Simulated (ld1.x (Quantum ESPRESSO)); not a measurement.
**Ho: generating and testing a TM potential**

Do these settings give a usable potential? It is generated, then checked for transferability, scattering, ghosts and hardness.

Method: ld1.x (Quantum ESPRESSO) 7.5, PBE, scalar-relativistic.

### Step 1. The atom and the settings

The settings as typed:

```json
{
 "element": "holmium (Ho, Z = 67)",
 "type": "norm-conserving Troullier–Martins (Kleinman–Bylander form)",
 "frozen core": "[Xe]",
 "valence charge": "13",
 "reference configuration": "4f11 5d0 6s0 6p0 (charge +2)",
 "partial waves": "6s (bound, empty): rc 3.10 bohr; 6p (bound, empty): rc 4.00 bohr; 5d (bound, empty): rc 2.35 bohr; 4f (bound): rc 0.85 bohr",
 "local potential": "all-electron potential smoothed inside 0.90 bohr (lloc = -2)",
 "core correction": "not asked for"
}
```

The nodes and maxima of the atom's own shells, from an earlier all-electron run, set the scale for the radii.

All-electron outer shells of the reference configuration (PBE, scalar-relativistic, ld1.x):

| shell | level (eV) | outermost node (bohr) | outermost maximum (bohr) |
| --- | --- | --- | --- |
| 5s | -64.67 | 0.61 | 1.14 |
| 5p | -40.08 | 0.66 | 1.29 |
| 4f | -17.28 | – | 0.53 |
| 6s | -14.70 | 1.53 | 3.03 |
| 5d | -13.52 | 0.75 | 1.91 |
| 6p | -10.22 | 1.83 | 3.70 |

### Step 2. Generating the potential

Ho.in reads:

```
 &input
   title='Ho', zed=67., rel=1, dft='PBE', iswitch=3,
   config='[Xe] 4f11 5d0 6s0 6p0',
   nld=4, rlderiv=4.35, eminld=-3.0, emaxld=5.0, deld=0.02
 /
 &inputp
   pseudotype=2, tm=.true., lloc=-2, rcloc=0.90,
   nlcc=.false.,
   file_pseudopw='Ho.UPF', file_wfcaegen='ae.wfc', file_wfcncgen='nc.wfc', file_beta='beta', file_chi='chi'
 /
4
6S  1  0   0.00   0.00  3.10  3.10  0.0
6P  2  1   0.00   0.00  4.00  4.00  0.0
5D  3  2   0.00   0.00  2.35  2.35  0.0
4F  4  3  11.00   0.00  0.85  0.85  0.0
 &test
   configts(1)='4f11 5d0 6s0 6p0'
 /
```

Command:

```
$ ld1.x < Ho.in > Ho.out
```

The output, Ho.out (without the banner and most projector matrices):

```text
     Program LD1 v.7.5
     --------------------------- All-electron run ----------------------------

     Ho
     scalar relativistic calculation

     atomic number is 67.00
     dft =PBE   lsd =0 sic =0 latt =0  beta=0.20 tr2=1.0E-14
     Exchange-correlation= PBE
                           (   1   4   3   4   0   0   0)
     mesh =1265 r(mesh) =  99.01857 a.u. xmin = -7.00 dx = 0.01250
     1 Ry =  13.60569312 eV, c = 137.03599908

     n l     nl                  e(Ry)          e(Ha)          e(eV)
     1 0     1S 1( 2.00)     -4080.2906     -2040.1453    -55515.1819
     2 0     2S 1( 2.00)      -683.3509      -341.6754     -9297.4624
     2 1     2P 1( 6.00)      -605.4530      -302.7265     -8237.6071
     3 0     3S 1( 2.00)      -153.4226       -76.7113     -2087.4210
     3 1     3P 1( 6.00)      -129.6227       -64.8113     -1763.6061
     4 0     4S 1( 2.00)       -31.1348       -15.5674      -423.6109
     4 1     4P 1( 6.00)       -23.3055       -11.6527      -317.0872
     3 2     3D 1(10.00)       -99.4480       -49.7240     -1353.0595
     5 0     5S 1( 2.00)        -4.7529        -2.3764       -64.6661
     5 1     5P 1( 6.00)        -2.9460        -1.4730       -40.0821
     4 2     4D 1(10.00)       -12.7350        -6.3675      -173.2682
     4 3     4F 1(11.00)        -1.2700        -0.6350       -17.2787
     5 2     5D 1( 0.00)        -0.9938        -0.4969       -13.5209
     6 0     6S 1( 0.00)        -1.0803        -0.5402       -14.6989
     6 1     6P 1( 0.00)        -0.7509        -0.3754       -10.2160

     final scf error:  2.8E-15 reached in  29 iterations

     Etot =  -25231.372311 Ry,  -12615.686156 Ha, -343290.308738 eV

     Ekin =   27290.675960 Ry,   13645.337980 Ha,  371308.562225 eV
     Encl =  -61769.882795 Ry,  -30884.941398 Ha, -840422.069556 eV
     Eh   =    9787.753443 Ry,    4893.876722 Ha,  133169.169713 eV
     Exc  =    -539.918919 Ry,    -269.959459 Ha,   -7345.971119 eV

     normalization and overlap integrals

     s(1S/1S) =  1.000000  <r> =   0.0207  <r2> =    0.0006  r(max) =   0.0132
     s(2S/2S) =  1.000000  <r> =   0.0881  <r2> =    0.0092  r(max) =   0.0749
     s(2P/2P) =  1.000000  <r> =   0.0781  <r2> =    0.0074  r(max) =   0.0605
     s(3S/3S) =  1.000000  <r> =   0.2298  <r2> =    0.0604  r(max) =   0.2113
     s(3P/3P) =  1.000000  <r> =   0.2289  <r2> =    0.0607  r(max) =   0.2086
     s(4S/4S) =  1.000000  <r> =   0.5188  <r2> =    0.3039  r(max) =   0.4821
     s(4P/4P) =  1.000000  <r> =   0.5502  <r2> =    0.3444  r(max) =   0.5068
     s(3D/3D) =  1.000000  <r> =   0.2079  <r2> =    0.0507  r(max) =   0.1687
     s(5S/5S) =  1.000000  <r> =   1.2755  <r2> =    1.8322  r(max) =   1.1420
     s(5P/5P) =  1.000000  <r> =   1.5096  <r2> =    2.5919  r(max) =   1.2941
     s(4D/4D) =  1.000000  <r> =   0.5966  <r2> =    0.4133  r(max) =   0.5261
     s(4F/4F) =  1.000000  <r> =   0.8426  <r2> =    0.9677  r(max) =   0.5261
     s(5D/5D) =  1.000000  <r> =   2.4556  <r2> =    7.0919  r(max) =   1.9066
     s(6S/6S) =  1.000000  <r> =   3.3418  <r2> =   12.4774  r(max) =   3.0277
     s(6P/6P) =  1.000000  <r> =   4.1255  <r2> =   19.0663  r(max) =   3.6981

     ------------------------ End of All-electron run ------------------------

     --------------------- Generating NC pseudopotential ---------------------

      Generating local potential from pseudized AE potential:
      Matching radius rcloc =   0.9000
      Enforcing V''(0)=0 (lloc=-2)

      Local pseudo, rcloc= 0.901 Estimated cut-off energy=    39.17 Ry

      Wfc   6S  rcut= 3.066  Using Troullier-Martins method

      Wfc   6P  rcut= 4.036  Using Troullier-Martins method

      Wfc   5D  rcut= 2.329  Using Troullier-Martins method

      Wfc   4F  rcut= 0.857  Using Troullier-Martins method

     ------------------- End of pseudopotential generation -------------------

     [... the all-electron block is printed once more ...]


     Computing logarithmic derivative in   4.32355
     Computing logarithmic derivative in   4.32355
     Computing the partial wave expansion
     R is outside the sphere for l=    0 j= 0.00
     R is outside the sphere for l=    1 j= 0.00
     R is outside the sphere for l=    2 j= 0.00
     R is outside the sphere for l=    3 j= 0.00

     ---------------------- Testing the pseudopotential ----------------------

     Ho
     scalar relativistic calculation

     atomic number is 67.00   valence charge is 13.00
     dft =PBE   lsd =0 sic =0 latt =0  beta=0.20 tr2=1.0E-14
     mesh =1265 r(mesh) =  99.01857 xmin = -7.00 dx = 0.01250

     n l     nl             e AE (Ry)        e PS (Ry)    De AE-PS (Ry)
     4 3     4F   1(11.00)       -1.26996       -1.26975       -0.00021
     3 2     5D   1( 0.00)       -0.99377       -0.99377       -0.00000
     1 0     6S   1( 0.00)       -1.08035       -1.08035        0.00000
     2 1     6P   1( 0.00)       -0.75086       -0.75086        0.00000

     eps = 5.2E-16  iter =  7

     Etot =  -25231.372311 Ry,  -12615.686156 Ha, -343290.308738 eV
     Etotps =  -142.219854 Ry,     -71.109927 Ha,   -1934.999683 eV

     Ekin =     433.221324 Ry,     216.610662 Ha,    5894.276387 eV
     Encl =    -490.273106 Ry,    -245.136553 Ha,   -6670.505430 eV
     Ehrt =     134.526604 Ry,      67.263302 Ha,    1830.327687 eV
     Ecxc =     -21.158927 Ry,     -10.579463 Ha,    -287.881865 eV
     Epseu=    -198.535748 Ry,     -99.267874 Ha,   -2701.216463 eV

     ---------------------- End of pseudopotential test ----------------------
```

Run time: 4.6 s. Hardware: 1 thread of Neoverse-N1, shared host. This counts the later configuration tests of the new file too.

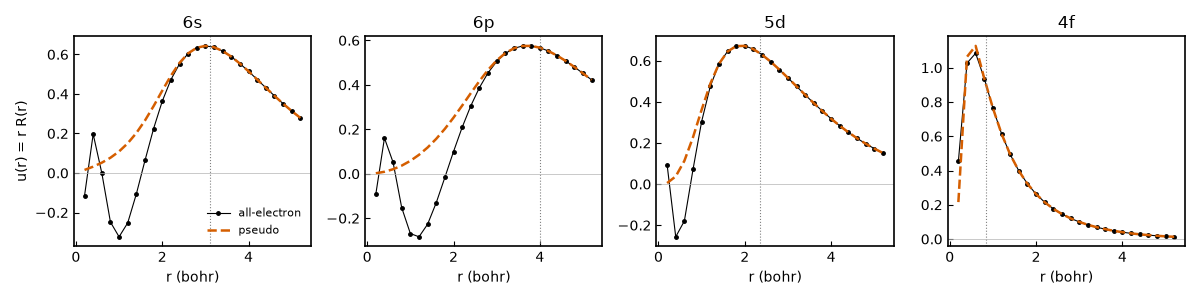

Bound waves of the atom and their pseudo partners (6s, 6p, 5d, 4f), with the matching radii dotted. The curves join 26 sampled radii, too few to resolve the innermost nodes.

### Step 3. Testing the new file in other configurations

Ho.test.in reads:

```
 &input
   title='Ho', zed=67., rel=1, dft='PBE', iswitch=2,
   config='[Xe] 4f11 5d0 6s0 6p0'
 /
 &test
   file_pseudo='Ho.UPF', nconf=8,
   configts(1)='4f11 5d0 6s0 6p0',
   configts(2)='4f11 5d0 6s2 6p0',
   configts(3)='4f11 5d0 6s1 6p0',
   configts(4)='4f10 5d0 6s0 6p0',
   configts(5)='4f10 5d0 6s2 6p0',
   configts(6)='4f11 5d1 6s1 6p0',
   configts(7)='4f11 5d0 6s1 6p1',
   configts(8)='4f10 5d1 6s2 6p0'
 /
```

Command:

```
$ ld1.x < Ho.test.in > Ho.test.out
```

Ho.test.out, the pseudopotential blocks, each with the warnings that came before it:

```text
     ---------------------- Testing the pseudopotential ----------------------

     Ho
     scalar relativistic calculation

     atomic number is 67.00   valence charge is 13.00
     dft =PBE   lsd =0 sic =0 latt =0  beta=0.20 tr2=1.0E-14
     mesh =1265 r(mesh) =  99.01857 xmin = -7.00 dx = 0.01250

     n l     nl             e AE (Ry)        e PS (Ry)    De AE-PS (Ry)
     4 3     4F   1(11.00)       -1.26996       -1.26975       -0.00021
     3 2     5D   1( 0.00)       -0.99377       -0.99377       -0.00000
     1 0     6S   1( 0.00)       -1.08035       -1.08035        0.00000
     2 1     6P   1( 0.00)       -0.75086       -0.75086        0.00000

     eps = 6.4E-16  iter =  9

     Etot =  -25231.372311 Ry,  -12615.686156 Ha, -343290.308738 eV
     Etotps =  -142.219854 Ry,     -71.109927 Ha,   -1934.999693 eV

     Ekin =     433.221324 Ry,     216.610662 Ha,    5894.276391 eV
     Encl =    -490.273107 Ry,    -245.136554 Ha,   -6670.505443 eV
     Ehrt =     134.526604 Ry,      67.263302 Ha,    1830.327693 eV
     Ecxc =     -21.158927 Ry,     -10.579463 Ha,    -287.881866 eV
     Epseu=    -198.535749 Ry,     -99.267874 Ha,   -2701.216469 eV

     ---------------------- End of pseudopotential test ----------------------

     Warning: convergence not achieved
     Warning: n=1, l=0 expected 0 nodes, found 1
     Warning: n=2, l=1 expected 0 nodes, found 2
     ---------------------- Testing the pseudopotential ----------------------

     Ho
     [...]
     n l     nl             e AE (Ry)        e PS (Ry)    De AE-PS (Ry)
     4 3     4F   1(11.00)       -0.23094       -1.17939        0.94845  !
     3 2     5D   1( 0.00)       -0.07655       -0.09952        0.02297  !
     1 0     6S   1( 2.00)       -0.27842       -1.01231        0.73389  !
     2 1     6P   1( 0.00)       -0.08425       -0.08425        0.00000

     eps = 2.5E+00  iter =201

     Etot =  -25232.704068 Ry,  -12616.352034 Ha, -343308.428208 eV
     Etotps =  -158.323623 Ry,     -79.161812 Ha,   -2154.102629 eV
     dEtot_ae =      -1.331757 Ry
     dEtot_ps =     -16.103769 Ry,   Delta E=      14.772012 Ry

     [...]
     ---------------------- End of pseudopotential test ----------------------

     Warning: convergence not achieved
     ---------------------- Testing the pseudopotential ----------------------

     Ho
     [...]
     n l     nl             e AE (Ry)        e PS (Ry)    De AE-PS (Ry)
     4 3     4F   1(11.00)       -0.70925       -0.99576        0.28650  !
     3 2     5D   1( 0.00)       -0.49731       -0.64650        0.14919  !
     1 0     6S   1( 1.00)       -0.65789       -0.88692        0.22903  !
     2 1     6P   1( 0.00)       -0.40079       -0.52102        0.12024  !

     eps = 4.9E+00  iter =201

     Etot =  -25232.240386 Ry,  -12616.120193 Ha, -343302.119493 eV
     Etotps =  -146.984275 Ry,     -73.492137 Ha,   -1999.822936 eV
     dEtot_ae =      -0.868074 Ry
     dEtot_ps =      -4.764420 Ry,   Delta E=       3.896346 Ry

     [...]
     ---------------------- End of pseudopotential test ----------------------

     ---------------------- Testing the pseudopotential ----------------------

     Ho
     [...]
     n l     nl             e AE (Ry)        e PS (Ry)    De AE-PS (Ry)
     4 3     4F   1(10.00)       -2.57904       -2.74153        0.16250  !
     3 2     5D   1( 0.00)       -1.83203       -1.85858        0.02655  !
     1 0     6S   1( 0.00)       -1.71921       -1.69045       -0.02875  !
     2 1     6P   1( 0.00)       -1.29305       -1.29305        0.00000

     eps = 8.3E-15  iter = 13

     Etot =  -25229.464161 Ry,  -12614.732080 Ha, -343264.347028 eV
     Etotps =  -140.243090 Ry,     -70.121545 Ha,   -1908.104441 eV
     dEtot_ae =       1.908150 Ry
     dEtot_ps =       1.976765 Ry,   Delta E=      -0.068614 Ry

     [...]
     ---------------------- End of pseudopotential test ----------------------

     ---------------------- Testing the pseudopotential ----------------------

     Ho
     [...]
     n l     nl             e AE (Ry)        e PS (Ry)    De AE-PS (Ry)
     4 3     4F   1(10.00)       -1.33333       -1.49613        0.16280  !
     3 2     5D   1( 0.00)       -0.70785       -0.75778        0.04993  !
     1 0     6S   1( 2.00)       -0.77657       -0.81612        0.03955  !
     2 1     6P   1( 0.00)       -0.47498       -0.47498        0.00000

     eps = 2.8E-15  iter = 37

     Etot =  -25231.944344 Ry,  -12615.972172 Ha, -343298.091635 eV
     Etotps =  -142.775562 Ry,     -71.387781 Ha,   -1942.560478 eV
     dEtot_ae =      -0.572032 Ry
     dEtot_ps =      -0.555707 Ry,   Delta E=      -0.016325 Ry

     [...]
     ---------------------- End of pseudopotential test ----------------------

     BEWARE! Errors in PS-KS equations
     ---------------------- Testing the pseudopotential ----------------------

     Ho
     [...]
     n l     nl             e AE (Ry)        e PS (Ry)    De AE-PS (Ry)
     4 3     4F   1(11.00)       -0.18832       -0.58934        0.40102  !
     3 2     5D   1( 1.00)       -0.06179       -0.44371        0.38192  !
     1 0     6S   1( 1.00)       -0.26906       -0.40610        0.13704  !
     2 1     6P   1( 0.00)       -0.08611       -0.11194        0.02583  !

     eps = 9.0E-16  iter = 33

     Etot =  -25232.499112 Ry,  -12616.249556 Ha, -343305.639639 eV
     Etotps =  -143.333464 Ry,     -71.666732 Ha,   -1950.151126 eV
     dEtot_ae =      -1.126800 Ry
     dEtot_ps =      -1.113610 Ry,   Delta E=      -0.013191 Ry

     [...]
     ---------------------- End of pseudopotential test ----------------------

     BEWARE! Errors in PS-KS equations
     ---------------------- Testing the pseudopotential ----------------------

     Ho
     [...]
     n l     nl             e AE (Ry)        e PS (Ry)    De AE-PS (Ry)
     4 3     4F   1(11.00)       -0.33896       -0.81781        0.47885  !
     3 2     5D   1( 0.00)       -0.15349       -0.18301        0.02953  !
     1 0     6S   1( 1.00)       -0.33915       -0.80072        0.46157  !
     2 1     6P   1( 1.00)       -0.13161       -0.47407        0.34246  !

     eps = 3.2E-15  iter =144

     Etot =  -25232.503211 Ry,  -12616.251605 Ha, -343305.695409 eV
     Etotps =  -143.642880 Ry,     -71.821440 Ha,   -1954.360944 eV
     dEtot_ae =      -1.130899 Ry
     dEtot_ps =      -1.423026 Ry,   Delta E=       0.292126 Ry

     [...]
     ---------------------- End of pseudopotential test ----------------------

     ---------------------- Testing the pseudopotential ----------------------

     Ho
     [...]
     n l     nl             e AE (Ry)        e PS (Ry)    De AE-PS (Ry)
     4 3     4F   1(10.00)       -0.68777       -0.79615        0.10838  !
     3 2     5D   1( 1.00)       -0.16162       -0.19498        0.03336  !
     1 0     6S   1( 2.00)       -0.31880       -0.34469        0.02589  !
     2 1     6P   1( 0.00)       -0.09792       -0.10576        0.00784  !

     eps = 6.2E-15  iter = 42

     Etot =  -25232.365668 Ry,  -12616.182834 Ha, -343303.824040 eV
     Etotps =  -143.240069 Ry,     -71.620035 Ha,   -1948.880428 eV
     dEtot_ae =      -0.993356 Ry
     dEtot_ps =      -1.020215 Ry,   Delta E=       0.026859 Ry

     [...]
     ---------------------- End of pseudopotential test ----------------------
```

4 tests gave no usable energy difference (4f11 5d0 6s2 6p0; 4f11 5d0 6s1 6p0; 4f11 5d1 6s1 6p0; 4f11 5d0 6s1 6p1).

The tests as a table, with energies relative to 4f11 5d0 6s0 6p0.

```csv
valence configuration,charge,ΔE all-electron (eV),error AE − PS (meV)
4f10 5d0 6s0 6p0,+3,25.962,-934
4f10 5d0 6s2 6p0,+1,-7.783,-222
4f10 5d1 6s2 6p0,0,-13.515,+365
```

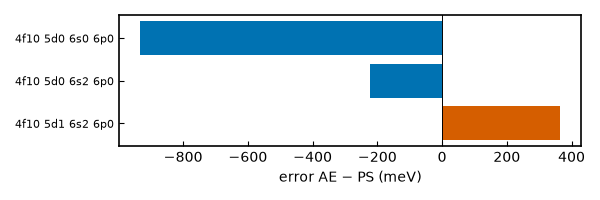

Error of the potential in each test configuration.

### Step 4. Scattering by logarithmic derivatives

Taken from the files of the generation run. The phase is arctan(r·u′/u) with u = r·R, unwrapped, with energies in Ry. A pole is an energy at which the radial function vanishes at the test radius. The pseudo phase is shifted by a multiple of π to meet the all-electron one at the reference energy. Levels narrower than the energy grid can be missing from the poles. The last column is the largest difference on the grid between −1 and +1 Ry.

```tsv
channel	radius (bohr)	reference (Ry)	poles AE	poles PS	window around the reference with phases within 0.05 rad (Ry)	largest difference near zero (rad)
s	4.32	-1.08	-0.71, 2.32	-2.73, -0.71, 2.13	-2.7 to 0.4	0.159
p	4.32	-0.75	-2.95, -0.06, 3.19	-0.20, 0.48, 3.87	-2.9 to -0.2	3.002
d	4.32	-0.99	-0.89, 1.22, 4.75	-0.89, 1.19, 4.37	below 2.3	0.024
f	4.32	-1.27	-1.27, 0.71, 3.26	-1.27, 0.71, 3.28	below 1.8	0.003
```

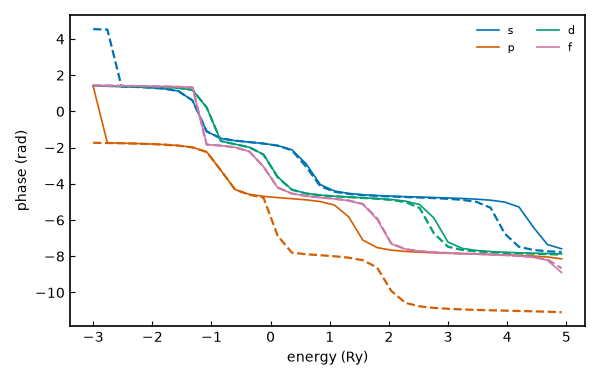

Phases by channel: all-electron solid, pseudo dashed.

### Step 5. Cutoff and ghost test in a Bessel basis

This step uses the generator's waves and projectors in a separate script. Basis: spherical Bessel functions vanishing at 20 bohr, q² up to the cutoff; potential fixed at the reference.

All-electron valence levels (Ry): 6s -1.0803, 6p -0.7509, 5d -0.9938, 4f -1.2700. The lowest levels of each channel (Ry) by cutoff; the last column sums, over occupied levels, occupation times the distance from the level at 400 Ry. A positive value at high cutoff is not a bound level.

```csv
cutoff (Ry),s #1,s #2,s #3,p #1,p #2,d #1,f #1,Σ f·Δε (mRy)
8,-11.7963,-1.0786,-0.4404,-2.6354,-0.7506,-0.9153,-0.2896,10746.5
18,-18.8143,-1.0803,-0.4434,-7.7893,-0.7509,-0.9922,-0.2920,10719.4
35,-21.3930,-1.4166,-1.0803,-11.4845,-0.7509,-0.9938,-0.2935,10703.4
55,-21.8416,-2.4592,-1.0803,-12.4053,-0.7509,-0.9938,-0.2943,10694.3
90,-21.8636,-2.7223,-1.0803,-12.5622,-0.7509,-0.9938,-0.2954,10681.8
140,-21.8662,-2.7272,-1.0803,-12.5636,-0.7509,-0.9938,-0.2986,10647.3
230,-21.8665,-2.7283,-1.0803,-12.5643,-0.7509,-0.9938,-0.7409,5781.7
400,-21.8665,-2.7283,-1.0803,-12.5643,-0.7509,-0.9938,-1.2665,0.0
```

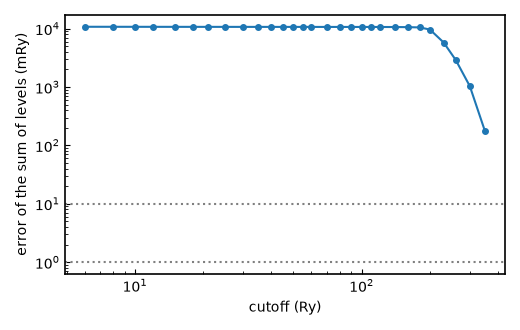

Occupation-weighted error of the valence levels against the cutoff; the dotted lines mark 10 and 1 mRy.

The sum stays within 10 mRy only somewhere over 300 Ry and within 1 mRy only somewhere over 300 Ry. The sum leaves out empty levels, which can need more. Ghost test: ghost states, bound below the all-electron valence or empty levels of the same l: s at -297.5 eV, p at -170.9 eV, s at -37.1 eV.

### Step 6. What came out

| quantity | value |
| --- | --- |
| cutoffs for 10 and 1 mRy, occupied levels | over 300 Ry and over 300 Ry |
| bound ghosts | s at -297.51 eV, p at -170.95 eV, s at -37.12 eV |
| largest test error (AE − PS) | -934 meV, for 4f10 5d0 6s0 6p0 (4 tests unsolved) |
| largest phase difference near zero energy, channels read | 3.002 rad |

A bound ghost (s, p) makes it unfit for use: electrons can fall into a state that the atom doesn't have. The worst unpolarised test, 4f10 5d0 6s0 6p0, is off by 934 meV on 26.0 eV; by total energies transferability rates as poor. Of the tests 4 gave no usable energy difference, which is a warning in itself. It counts as very hard, with over 300 Ry needed at the looser tolerance. Of the channels read, p scatters worst near zero energy, by up to 3.00 rad. A step near π is an extra or missing state, not a misfit of shape. The pseudo curves have a pole with no partner nearby in the atom's: p at 0.48 Ry. At positive energy that is a spurious or a displaced resonance. These are tests on the free atom; a crystal test is still owed.
